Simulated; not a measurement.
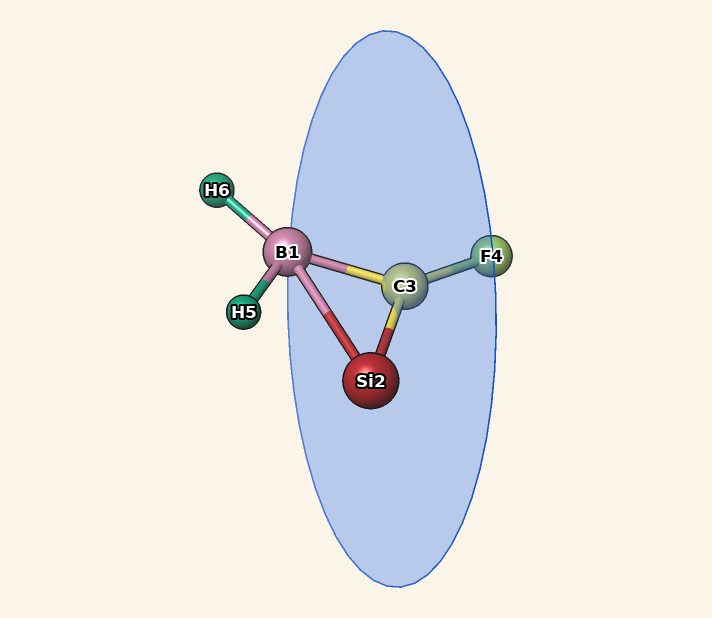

A disc through the centre of mass is drawn in. Atoms fade into the background with distance from the viewer. Computed geometry: PBE0-D4/def2-TZVP optimisation. No frequency run is at hand to confirm it as a minimum.

Is the plane of the disc a mirror plane of the structure?

No. The point group is Cs, with 1 mirror plane, and this plane isn't one of its mirror planes.

Timing: a run of the PBE0-D4/def2-TZVP calculation behind this (6 atoms in its input) took 18 s of wall time on 2 threads of Arm Neoverse V2. The host was shared with other jobs. The program was a development build.
